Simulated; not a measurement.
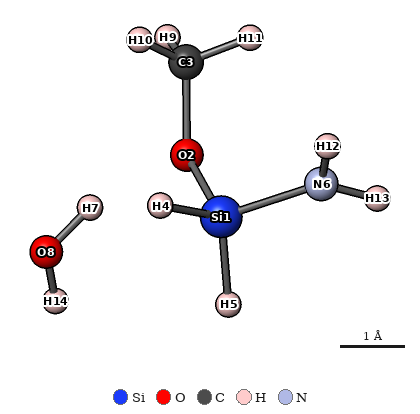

Figure 1. The starting structure (ball-and-stick view, seen at a tilt; atoms are numbered from 1 in the order of the input). Bond lengths as drawn: C–H 1.10 to 1.11 Å, C–O 1.46 Å, H–N 1.02 Å, H–O 0.99 to 1.00 Å, H–Si 1.50 to 1.51 Å, N–Si 1.76 Å and O–Si 1.78 Å.

Nudged elastic band, with input and output: CH9NO2Si (part 1 of 2)

System: CH9NO2Si.
Method: RKS PBE-D4/6-31G.

It belongs to a series of runs on one base structure; here: band between the two ends. Figures and captions count atoms from 1; the log counts them from 0 in places.

The input:
```yaml
crystal:
  periodic: [false, false, false]
  atoms:
    - { symbol: Si, position_ang: [-0.999453, 0.020655, -0.374447] }
    - { symbol: O, position_ang: [0.737657, 0.30994, -0.087605] }
    - { symbol: C, position_ang: [1.543865, -0.733503, 0.544015] }
    - { symbol: H, position_ang: [-1.730165, -0.115078, 0.940171] }
    - { symbol: H, position_ang: [-1.37405, 1.182771, -1.248166] }
    - { symbol: "N", position_ang: [-1.302125, -1.490491, -1.229918] }
    - { symbol: H, position_ang: [0.565746, 1.837817, 0.742854] }
    - { symbol: O, position_ang: [0.012925, 2.584721, 1.125018] }
    - { symbol: H, position_ang: [2.583391, -0.374875, 0.55563] }
    - { symbol: H, position_ang: [1.214623, -0.926182, 1.583332] }
    - { symbol: H, position_ang: [1.487925, -1.673536, -0.033754] }
    - { symbol: H, position_ang: [-1.601943, -2.336595, -0.754896] }
    - { symbol: H, position_ang: [-1.148393, -1.602883, -2.227828] }
    - { symbol: H, position_ang: [0.009996, 3.317237, 0.465592] }
basis:
  gaussian: { orbitals: "6-31G" }
hamiltonian:
  xc: pbe
  dispersion: d4
neb:
  order_check: false
  images: 5
  f_tol: 0.05
  max_iterations: 60
  final_atoms:
    - { symbol: Si, position_ang: [-1.85538772, 0.89256309, -0.31231636] }
    - { symbol: O, position_ang: [1.28360467, 0.20519432, -0.13841379] }
    - { symbol: C, position_ang: [2.21822596, -0.54579212, 0.68609934] }
    - { symbol: H, position_ang: [-3.17034714, 0.82068611, 0.42839484] }
    - { symbol: H, position_ang: [-2.02110121, 1.5353871, -1.67970352] }
    - { symbol: "N", position_ang: [-1.21177445, -0.76670906, -0.73754507] }
    - { symbol: H, position_ang: [0.48654921, -0.37207101, -0.43302221] }
    - { symbol: O, position_ang: [-0.72535773, 1.64321755, 0.75246082] }
    - { symbol: H, position_ang: [1.7398047, -0.96434419, 1.59416402] }
    - { symbol: H, position_ang: [2.68668922, -1.37051781, 0.11645765] }
    - { symbol: H, position_ang: [3.00702493, 0.15446493, 0.99665447] }
    - { symbol: H, position_ang: [-1.41896168, -1.54764272, -0.11019746] }
    - { symbol: H, position_ang: [-1.25437073, -1.04795556, -1.71993857] }
    - { symbol: H, position_ang: [0.23540097, 1.36351737, 0.55690382] }
  initial_path:
    images:
      - { positions_ang: [[-0.999453, 0.020655, -0.374447], [0.737657, 0.30994, -0.087605], [1.543865, -0.733503, 0.544015], [-1.730165, -0.115078, 0.940171], [-1.37405, 1.182771, -1.248166], [-1.302125, -1.490491, -1.229918], [0.565746, 1.837817, 0.742854], [0.012925, 2.584721, 1.125018], [2.583391, -0.374875, 0.55563], [1.214623, -0.926182, 1.583332], [1.487925, -1.673536, -0.033754], [-1.601943, -2.336595, -0.754896], [-1.148393, -1.602883, -2.227828], [0.009996, 3.317237, 0.465592]] }
      - { positions_ang: [[-1.02417336, 0.13722878, -0.33597786], [0.82141707, 0.31937357, -0.10217212], [1.55916922, -0.73098284, 0.53845892], [-1.69998116, -0.06530313, 0.97188552], [-1.34055847, 1.2060977, -1.29745947], [-1.31907486, -1.37404066, -1.16998491], [0.59696134, 1.67938284, 0.68047773], [-0.12696484, 2.39453917, 1.01970519], [2.60740683, -0.41910883, 0.59489504], [1.18807776, -0.92250516, 1.55767093], [1.48990433, -1.65942931, -0.04963916], [-1.51401676, -2.22767497, -0.68348247], [-1.12874978, -1.50102266, -2.15529571], [-0.10941835, 3.1634435, 0.43091638]] }
      - { positions_ang: [[-1.04889372, 0.25380257, -0.29750871], [0.90517714, 0.32880715, -0.11673925], [1.57447345, -0.72846268, 0.53290283], [-1.66979731, -0.01552827, 1.00360004], [-1.30706693, 1.2294244, -1.34675294], [-1.33602472, -1.25759031, -1.11005182], [0.62817668, 1.52094867, 0.61810147], [-0.26685468, 2.20435735, 0.91439237], [2.63142267, -0.46334266, 0.63416007], [1.16153253, -0.91882831, 1.53200986], [1.49188366, -1.64532263, -0.06552431], [-1.42609052, -2.11875495, -0.61206894], [-1.10910655, -1.39916233, -2.08276342], [-0.2288327, 3.00964999, 0.39624076]] }
      - { positions_ang: [[-1.07361408, 0.37037635, -0.25903957], [0.98893722, 0.33824072, -0.13130637], [1.58977767, -0.72594252, 0.52734675], [-1.63961347, 0.0342466, 1.03531456], [-1.2735754, 1.25275111, -1.39604641], [-1.35297458, -1.14113997, -1.05011874], [0.65939202, 1.36251451, 0.5557252], [-0.40674451, 2.01417552, 0.80907956], [2.6554385, -0.50757649, 0.67342511], [1.13498729, -0.91515147, 1.50634878], [1.493863, -1.63121594, -0.08140947], [-1.33816429, -2.00983492, -0.54065541], [-1.08946333, -1.29730199, -2.01023113], [-0.34824704, 2.85585649, 0.36156514]] }
      - { positions_ang: [[-1.33420529, 0.5444386, -0.2767985], [1.0871597, 0.29389192, -0.13367551], [1.79926043, -0.66589239, 0.58026428], [-2.14985803, 0.2963931, 0.83300799], [-1.52275067, 1.3469631, -1.49059878], [-1.30590787, -1.01632967, -0.94592751], [0.60177775, 0.78431933, 0.22614273], [-0.51294892, 1.89052287, 0.79020664], [2.35022723, -0.65983239, 0.98033808], [1.65222127, -1.06694025, 1.04305174], [1.99825031, -1.03598898, 0.27794518], [-1.36509675, -1.85577085, -0.39716943], [-1.14443246, -1.21418651, -1.91346695], [-0.15369771, 2.35841012, 0.42667803]] }
      - { positions_ang: [[-1.59479651, 0.71850085, -0.29455743], [1.18538218, 0.24954312, -0.13604465], [2.0087432, -0.60584226, 0.63318181], [-2.66010258, 0.5585396, 0.63070141], [-1.77192594, 1.4411751, -1.58515115], [-1.25884116, -0.89151936, -0.84173629], [0.54416348, 0.20612416, -0.10343974], [-0.61915332, 1.76687021, 0.77133373], [2.04501596, -0.81208829, 1.28725105], [2.16945524, -1.21872903, 0.5797547], [2.50263762, -0.44076203, 0.63729983], [-1.39202921, -1.70170679, -0.25368344], [-1.1994016, -1.13107104, -1.81670276], [0.04085163, 1.86096374, 0.49179093]] }
      - { positions_ang: [[-1.85538772, 0.89256309, -0.31231636], [1.28360467, 0.20519432, -0.13841379], [2.21822596, -0.54579212, 0.68609934], [-3.17034714, 0.82068611, 0.42839484], [-2.02110121, 1.5353871, -1.67970352], [-1.21177445, -0.76670906, -0.73754507], [0.48654921, -0.37207101, -0.43302221], [-0.72535773, 1.64321755, 0.75246082], [1.7398047, -0.96434419, 1.59416402], [2.68668922, -1.37051781, 0.11645765], [3.00702493, 0.15446493, 0.99665447], [-1.41896168, -1.54764272, -0.11019746], [-1.25437073, -1.04795556, -1.71993857], [0.23540097, 1.36351737, 0.55690382]] }
```

Run on 1 thread of Intel Xeon (Sapphire Rapids), 64 GiB of memory available, shared host.

Launch command:
```bash
dft run input.yaml --threads 1 --pin off --max-ram 2048MiB --backend cpu --events-out ev --progress --plain --runs-dir out
```

What the program printed:
```
Engine: dft, x86_64-unknown-linux-gnu
Functional definition: PBE
  parameter kappa = 0.804
  parameter beta = 0.06672455060314922
  exchange = pbe_x(kappa = kappa, mu = beta*pi^2/3)
  correlation = pbe_c(beta = beta)
922 factors; integrals over basis functions are off by at most 1.6e-4 eV
mean field evaluation 1: about -14615.6601 eV, gradient 8.9e1 eV
mean field evaluation 2: about -14565.8260 eV, gradient 1.7e2 eV
mean field evaluation 4: about -14630.6919 eV, gradient 1.0e1 eV
mean field evaluation 8: about -14630.9406 eV, gradient 1.7e-1 eV
mean field evaluation 16: about -14630.9213 eV, gradient 3.8e-5 eV
mean field -14630.92132161 eV, -537.6764413743 hartree, gradient 3.8e-5 eV, S^2 0.000000; 0 other end points of the search recorded, 0 dependent functions left out
the calculation of the forces begins
reference -14630.92135480 eV, -537.6764425942 hartree; 26, 26 occupied and 41, 41 virtual orbitals, 922 factors
922 factors; integrals over basis functions are off by at most 1.6e-4 eV
mean field evaluation 32: about -14631.1722 eV, gradient 2.3e-4 eV
mean field -14631.17218011 eV, -537.6856602542 hartree, gradient 4.7e-5 eV, S^2 0.000000; 0 other end points of the search recorded, 0 dependent functions left out
[... from here on the field's lines of each further geometry are left out, up to the last ...]
NEB iter   1: max|band force component| = 1.575e2 eV/Å  barrier→ = 52.7166 eV  barrier← = 52.9617 eV  Δτ_max = 0.2000 Å  (183 SCF iters)
NEB iter   2: max|band force component| = 1.060e2 eV/Å  barrier→ = 36.2661 eV  barrier← = 36.5112 eV  Δτ_max = 0.2000 Å  (148 SCF iters)
NEB iter   3: max|band force component| = 3.163e1 eV/Å  barrier→ = 14.0313 eV  barrier← = 14.2764 eV  Δτ_max = 0.2000 Å  (147 SCF iters)
NEB iter   4: max|band force component| = 1.628e1 eV/Å  barrier→ = 6.7273 eV  barrier← = 6.9724 eV  Δτ_max = 0.2000 Å  (150 SCF iters)
NEB iter   5: max|band force component| = 8.415e0 eV/Å  barrier→ = 2.4967 eV  barrier← = 2.7417 eV  Δτ_max = 0.2000 Å  (147 SCF iters)
NEB iter   6: max|band force component| = 4.078e0 eV/Å  barrier→ = 0.9952 eV  barrier← = 1.2402 eV  Δτ_max = 0.2000 Å  (140 SCF iters)
NEB iter   7: max|band force component| = 2.146e0 eV/Å  barrier→ = 1.0274 eV  barrier← = 1.2724 eV  Δτ_max = 0.2000 Å  (144 SCF iters)
NEB iter   8: max|band force component| = 1.622e0 eV/Å  barrier→ = 0.9599 eV  barrier← = 1.2049 eV  Δτ_max = 0.1968 Å  (139 SCF iters)
NEB iter   9: max|band force component| = 1.546e0 eV/Å  barrier→ = 0.8049 eV  barrier← = 1.0500 eV  Δτ_max = 0.2000 Å  (140 SCF iters)
NEB iter  10: max|band force component| = 6.454e-1 eV/Å  barrier→ = 0.7282 eV  barrier← = 0.9732 eV  Δτ_max = 0.2000 Å  (137 SCF iters)
NEB iter  11: max|band force component| = 5.337e-1 eV/Å  barrier→ = 0.6593 eV  barrier← = 0.9044 eV  Δτ_max = 0.1975 Å  (139 SCF iters)
NEB iter  12: max|band force component| = 3.710e-1 eV/Å  barrier→ = 0.6003 eV  barrier← = 0.8453 eV  CI = image 2  Δτ_max = 0.1851 Å  (139 SCF iters)
NEB iter  13: max|band force component| = 3.306e-1 eV/Å  barrier→ = 0.6735 eV  barrier← = 0.9186 eV  CI = image 2  Δτ_max = 0.1965 Å  (136 SCF iters)
NEB iter  14: max|band force component| = 7.582e-1 eV/Å  barrier→ = 0.6905 eV  barrier← = 0.9356 eV  CI = image 2  Δτ_max = 0.1000 Å  (134 SCF iters)
NEB iter  15: max|band force component| = 4.483e-1 eV/Å  barrier→ = 0.6851 eV  barrier← = 0.9302 eV  CI = image 2  Δτ_max = 0.1485 Å  (138 SCF iters)
NEB iter  16: max|band force component| = 2.048e-1 eV/Å  barrier→ = 0.6631 eV  barrier← = 0.9082 eV  CI = image 2  Δτ_max = 0.1131 Å  (136 SCF iters)
NEB iter  17: max|band force component| = 1.363e-1 eV/Å  barrier→ = 0.6417 eV  barrier← = 0.8867 eV  CI = image 2  Δτ_max = 0.2000 Å  (138 SCF iters)
NEB iter  18: max|band force component| = 2.562e-1 eV/Å  barrier→ = 0.6079 eV  barrier← = 0.8529 eV  CI = image 2  Δτ_max = 0.1006 Å  (134 SCF iters)
NEB iter  19: max|band force component| = 2.269e-1 eV/Å  barrier→ = 0.5861 eV  barrier← = 0.8312 eV  CI = image 2  Δτ_max = 0.1015 Å  (136 SCF iters)
NEB iter  20: max|band force component| = 2.080e-1 eV/Å  barrier→ = 0.5669 eV  barrier← = 0.8120 eV  CI = image 2  Δτ_max = 0.1014 Å  (137 SCF iters)
NEB iter  21: max|band force component| = 5.622e-1 eV/Å  barrier→ = 0.5856 eV  barrier← = 0.8307 eV  CI = image 2  Δτ_max = 0.0501 Å  (137 SCF iters)
NEB iter  22: max|band force component| = 4.473e-1 eV/Å  barrier→ = 0.5862 eV  barrier← = 0.8312 eV  CI = image 2  Δτ_max = 0.0999 Å  (136 SCF iters)
NEB iter  23: max|band force component| = 3.099e-1 eV/Å  barrier→ = 0.5740 eV  barrier← = 0.8190 eV  CI = image 2  Δτ_max = 0.1001 Å  (136 SCF iters)
NEB iter  24: max|band force component| = 1.857e-1 eV/Å  barrier→ = 0.5638 eV  barrier← = 0.8089 eV  CI = image 2  Δτ_max = 0.1001 Å  (135 SCF iters)
NEB iter  25: max|band force component| = 1.554e-1 eV/Å  barrier→ = 0.5527 eV  barrier← = 0.7977 eV  CI = image 2  Δτ_max = 0.1003 Å  (135 SCF iters)
NEB iter  26: max|band force component| = 2.398e-1 eV/Å  barrier→ = 0.5451 eV  barrier← = 0.7902 eV  CI = image 2  Δτ_max = 0.0502 Å  (137 SCF iters)
NEB iter  27: max|band force component| = 2.058e-1 eV/Å  barrier→ = 0.5397 eV  barrier← = 0.7847 eV  CI = image 2  Δτ_max = 0.0502 Å  (136 SCF iters)
NEB iter  28: max|band force component| = 1.516e-1 eV/Å  barrier→ = 0.5356 eV  barrier← = 0.7807 eV  CI = image 2  Δτ_max = 0.0501 Å  (138 SCF iters)
NEB iter  29: max|band force component| = 1.014e-1 eV/Å  barrier→ = 0.5330 eV  barrier← = 0.7781 eV  CI = image 2  Δτ_max = 0.0501 Å  (134 SCF iters)
NEB iter  30: max|band force component| = 8.076e-2 eV/Å  barrier→ = 0.5315 eV  barrier← = 0.7765 eV  CI = image 2  Δτ_max = 0.0502 Å  (135 SCF iters)
NEB iter  31: max|band force component| = 7.692e-2 eV/Å  barrier→ = 0.5304 eV  barrier← = 0.7755 eV  CI = image 2  Δτ_max = 0.0501 Å  (136 SCF iters)
NEB iter  32: max|band force component| = 7.447e-2 eV/Å  barrier→ = 0.5298 eV  barrier← = 0.7748 eV  CI = image 2  Δτ_max = 0.0501 Å  (138 SCF iters)
NEB iter  33: max|band force component| = 7.025e-2 eV/Å  barrier→ = 0.5295 eV  barrier← = 0.7746 eV  CI = image 2  Δτ_max = 0.0502 Å  (138 SCF iters)
NEB iter  34: max|band force component| = 1.089e-1 eV/Å  barrier→ = 0.5294 eV  barrier← = 0.7744 eV  CI = image 2  Δτ_max = 0.0250 Å  (140 SCF iters)
NEB iter  35: max|band force component| = 8.631e-2 eV/Å  barrier→ = 0.5292 eV  barrier← = 0.7743 eV  CI = image 2  Δτ_max = 0.0503 Å  (132 SCF iters)
NEB iter  36: max|band force component| = 6.170e-2 eV/Å  barrier→ = 0.5290 eV  barrier← = 0.7740 eV  CI = image 2  Δτ_max = 0.1004 Å  (140 SCF iters)
NEB iter  37: max|band force component| = 8.112e-2 eV/Å  barrier→ = 0.5287 eV  barrier← = 0.7738 eV  CI = image 2  Δτ_max = 0.0501 Å  (139 SCF iters)
NEB iter  38: max|band force component| = 7.898e-2 eV/Å  barrier→ = 0.5285 eV  barrier← = 0.7735 eV  CI = image 2  Δτ_max = 0.0501 Å  (138 SCF iters)
NEB iter  39: max|band force component| = 6.445e-2 eV/Å  barrier→ = 0.5282 eV  barrier← = 0.7733 eV  CI = image 2  Δτ_max = 0.0501 Å  (139 SCF iters)
NEB iter  40: max|band force component| = 6.880e-2 eV/Å  barrier→ = 0.5279 eV  barrier← = 0.7730 eV  CI = image 2  Δτ_max = 0.0501 Å  (139 SCF iters)
NEB iter  41: max|band force component| = 6.676e-2 eV/Å  barrier→ = 0.5276 eV  barrier← = 0.7727 eV  CI = image 2  Δτ_max = 0.0501 Å  (140 SCF iters)
NEB iter  42: max|band force component| = 7.268e-2 eV/Å  barrier→ = 0.5274 eV  barrier← = 0.7724 eV  CI = image 2  Δτ_max = 0.0501 Å  (138 SCF iters)
NEB iter  43: max|band force component| = 6.012e-2 eV/Å  barrier→ = 0.5272 eV  barrier← = 0.7722 eV  CI = image 2  Δτ_max = 0.0501 Å  (138 SCF iters)
```

The PBE-D4/6-31G path search behind this (14 atoms in its input) needed 10 min on one thread of Intel Xeon Platinum 8488C (Sapphire Rapids). The machine was shared, and the program was a development build.
